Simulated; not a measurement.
# 2H-VS₂ 4 layers, 2H (AA') from above and from the side

2H-VS₂ 4 layers, 2H (AA'); a = 3.136 Å in the plane. This is the relaxed structure, by PBE with D3(BJ) dispersion.

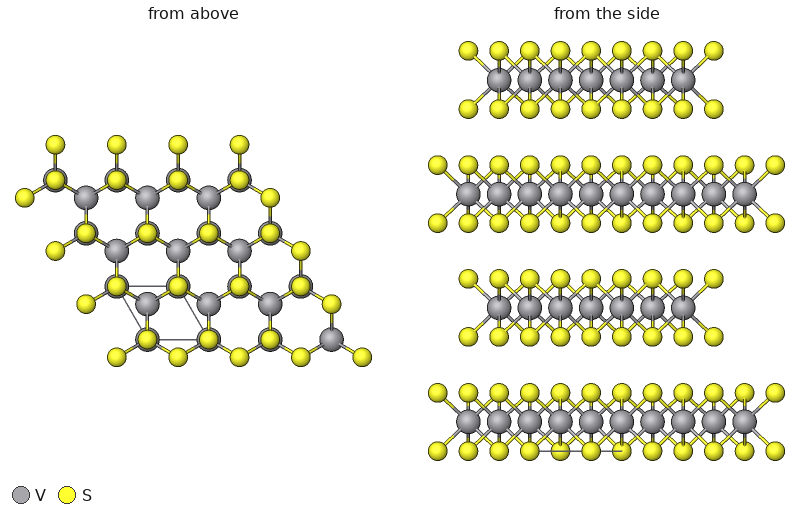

Four layers lie on one another. The gap between them, from the highest nuclei of one to the lowest of the next, measures 2.85 or 2.86 Å, and no bonds cross it. The closest atoms on its two sides are 3.39 Å apart. Around each V lie six S, at the corners of a trigonal prism, 2.34–2.35 Å away. Seen from above, the lower neighbours of V hide right under the upper ones, as in any trigonal prism that stands upright.

Run time: 6.5 min on 4 threads of Arm Neoverse V1, shared host (cell relaxation, PBE-D3(BJ), spin-polarised, VS2, 12 atoms, k-mesh 12×12×1, cutoff 420 eV).
